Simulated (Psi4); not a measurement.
**AlSiH5O2 (SMILES O[SiH2][O][AlH2]) at CCSD/cc-pVDZ**

Aim: the vertical ionisation energy of AlSiH5O2 at CCSD/cc-pVDZ, from 2 runs. 

The results are computed with Psi4 1.11.

## 1. The molecule

AlSiH5O2 has 9 atoms, charge 0, and is taken as a singlet. SMILES: `O[SiH2][O][AlH2]`. The coordinates come from a PBE0-D4/def2-TZVP relaxation. This is one conformer, not always the lowest.

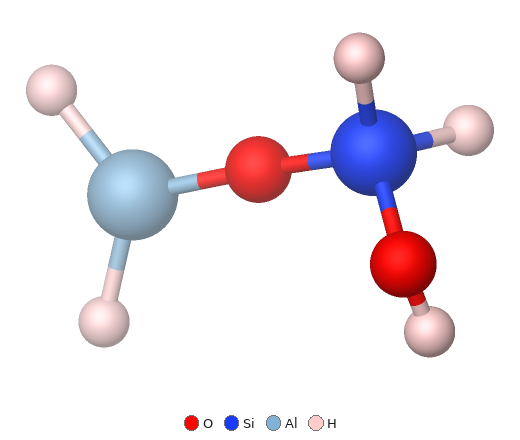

The structure, seen from a chosen angle (oxygen red, silicon blue, aluminium light blue, hydrogen pink).

## 2. The energy at CCSD/cc-pVDZ

Contents of job.in:

```
memory 1600 mb

molecule mol {
  O
  Si 1 1.641641
  O 2 1.618952 1 112.4956
  Al 3 1.683224 1 140.69568 2 -174.00106
  H 1 0.95773 2 117.8965 3 71.69515
  H 2 1.479615 3 110.14721 1 -116.33724
  H 2 1.487009 6 111.8071 1 -119.27454
  H 4 1.579638 3 117.82141 7 85.06742
  H 4 1.578587 8 124.05699 3 179.11941
  units angstrom
  symmetry c1
}

set globals {
  puream true
  e_convergence 1e-09
  d_convergence 1e-08
  scf_type pk
  num_frozen_docc 12
}

energy("ccsd/cc-pVDZ")
```

Command:

```sh
psi4 job.in job.out -n 1
```

job.out:

```text
[...]
  Running in c1 symmetry.
[...]
  Nuclear repulsion =  209.406378543416594
[...]
  Multiplicity = 1
[...]
  Nalpha       = 24
  Nbeta        = 24
[...]
    Number of basis functions: 89
[...]
   @RHF iter   1:  -683.46630610109935   -1.14024e+00   6.83750e-03 ADIIS/DIIS
[...]
   @RHF iter  11:  -683.61960774138890   -3.97904e-12   4.10539e-09 DIIS
[...]
    Orbital Energies [Eh]
    ---------------------
    Doubly Occupied:
       1A    -68.826010     2A    -58.496570     3A    -20.553560
       4A    -20.542206     5A     -6.166257     6A     -4.911041
       7A     -4.274464     8A     -4.273176     9A     -4.272186
      10A     -3.226548    11A     -3.225225    12A     -3.223038
      13A     -1.343061    14A     -1.305591    15A     -0.764724
      16A     -0.686131    17A     -0.597128    18A     -0.576189
      19A     -0.546376    20A     -0.520921    21A     -0.503270
      22A     -0.494852    23A     -0.442777    24A     -0.423987
[...]
  @RHF Final Energy:  -683.61960774138890
   => Energetics <=
    Nuclear Repulsion Energy =            209.4063785434165936
    One-Electron Energy =               -1365.6613958342720707
    Two-Electron Energy =                 472.6354095494665444
    Total Energy =                       -683.6196077413889043
[...]
 Multipole Moments:
 ------------------------------------------------------------------------------------
     Multipole            Electronic (a.u.)      Nuclear  (a.u.)        Total (a.u.)
 ------------------------------------------------------------------------------------
 L = 1.  Multiply by 2.5417464519 to convert [e a0] to [Debye]
 Dipole X            :          0.1507844           -0.6440086           -0.4932243
 Dipole Y            :         -1.8834645            1.5044496           -0.3790150
 Dipole Z            :          0.3299574           -0.2842234            0.0457340
 Magnitude           :                                                    0.6237100
[...]
      * MP2 total energy                      = -684.152689353568235
[...]
      * CCSD total energy                     = -684.190253775374686
[...]
```

It took 26 s on 1 thread of AMD EPYC 9R45 (Zen 5), shared host; peak memory 0.63 GiB.

## 3. The doublet cation, same level

Contents of alh5o2si_ase.py:

```python
import numpy as np
from ase.calculators.psi4 import Psi4
from ase import Atoms

atoms = Atoms(['O', 'Si', 'O', 'Al', 'H', 'H', 'H', 'H', 'H'], positions=[
    [-0.795100, 1.829400, -0.898200],
    [0.173000, 1.196700, 0.266900],
    [0.250800, -0.418900, 0.197700],
    [0.325700, -2.080500, -0.060600],
    [-1.740800, 1.705800, -0.810900],
    [1.506100, 1.782800, 0.005000],
    [-0.337300, 1.564900, 1.614200],
    [-0.959500, -2.795700, -0.636800],
    [1.665600, -2.830600, 0.305400],
])
calc = Psi4(atoms=atoms, method='ccsd', basis='cc-pVDZ', memory='1600MB', num_threads=1, charge=1, multiplicity=2, label='alh5o2si', reference='uhf')
calc.psi4.set_options({'puream': True, 'e_convergence': 1e-09, 'd_convergence': 1e-08, 'scf_type': 'pk', 'num_frozen_docc': 12, 'maxiter': 100})
atoms.calc = calc

print(f'energy: {atoms.get_potential_energy():.6f} eV')
```

Command:

```sh
python alh5o2si_ase.py
```

alh5o2si.dat:

```text
[...]
  Running in c1 symmetry.
[...]
  Nuclear repulsion =  209.406386990649736
[...]
  Multiplicity = 2
[...]
  Nalpha       = 24
  Nbeta        = 23
[...]
    Number of basis functions: 89
[...]
   @UHF iter   1:  -683.04470819116762   -7.18646e-01   6.84367e-03 DIIS/ADIIS
[...]
   @UHF iter  19:  -683.23185380620373   -3.18323e-12   4.37115e-09 DIIS
[...]
   @S^2 Observed:                8.367998597E-01
[...]
    Orbital Energies [Eh]
    ---------------------
    Alpha Occupied:
       1A    -68.969198     2A    -58.786101     3A    -20.758671
       4A    -20.683883     5A     -6.310732     6A     -5.197160
       7A     -4.419124     8A     -4.417309     9A     -4.416034
      10A     -3.515320    11A     -3.511408    12A     -3.509695
      13A     -1.524717    14A     -1.465362    15A     -0.949810
      16A     -0.883020    17A     -0.835148    18A     -0.831682
      19A     -0.756076    20A     -0.754846    21A     -0.713860
      22A     -0.656809    23A     -0.635127    24A     -0.581096
    Alpha Virtual:
      25A     -0.157131    26A     -0.096803    27A     -0.077446
[...]
  @UHF Final Energy:  -683.23185380620373
   => Energetics <=
    Nuclear Repulsion Energy =            209.4063869906497359
    One-Electron Energy =               -1356.1894510518177412
    Two-Electron Energy =                 463.5512102549642464
    Total Energy =                       -683.2318538062038442
  UHF NO Occupations:
  HONO-2 :   22  A 1.9978338
  HONO-1 :   23  A 1.9580486
[...]
 Multipole Moments:
 ------------------------------------------------------------------------------------
     Multipole            Electronic (a.u.)      Nuclear  (a.u.)        Total (a.u.)
 ------------------------------------------------------------------------------------
 L = 1.  Multiply by 2.5417464519 to convert [e a0] to [Debye]
 Dipole X            :          0.4453355           -0.3836187            0.0617168
 Dipole Y            :         -5.9058363            1.4530596           -4.4527767
 Dipole Z            :         -0.5701257            0.7073552            0.1372295
 Magnitude           :                                                    4.4553183
[...]
      * MP2 total energy                      = -683.751505750526235
[...]
      * CCSD total energy                     = -683.793372678294645
```

Standard output:

```text
energy: -18606.965425 eV
```

Wall time 82 s (1 thread of AMD EPYC 9R45 (Zen 5), shared host); peak memory 0.58 GiB.

## 4. What came out

Level: CCSD/cc-pVDZ, 12 core orbitals frozen.

| quantity | value |
| --- | --- |
| singlet AlSiH5O2: total energy | -684.19025 Eh |
| singlet AlSiH5O2: HOMO energy (Hartree–Fock orbitals) | -11.54 eV |
| singlet AlSiH5O2: LUMO energy (Hartree–Fock orbitals) | 1.53 eV |
| singlet AlSiH5O2: HOMO–LUMO gap (Hartree–Fock orbitals) | 13.06 eV |
| singlet AlSiH5O2: correlation energy (12 core orbitals frozen) | -570.6 mEh |
| singlet AlSiH5O2: T1 diagnostic | 0.013 |
| doublet cation: total energy | -683.79337 Eh |
| doublet cation: HOMO energy (Hartree–Fock orbitals) (highest over α and β) | -15.75 eV |
| doublet cation: LUMO energy (Hartree–Fock orbitals) (lowest over α and β) | -9.58 eV |
| doublet cation: correlation energy (12 core orbitals frozen) | -561.5 mEh |
| doublet cation: ⟨S²⟩ of the reference determinant | 0.837 |
| doublet cation: T1 diagnostic | 0.096 |
| vertical ionisation energy (to the doublet cation) | 10.800 eV |

The vertical ionisation energy comes to 10.80 eV (249 kcal/mol). The T1 diagnostic (doublet cation) of 0.096 is above the customary mark for such species, so a single reference may not serve.
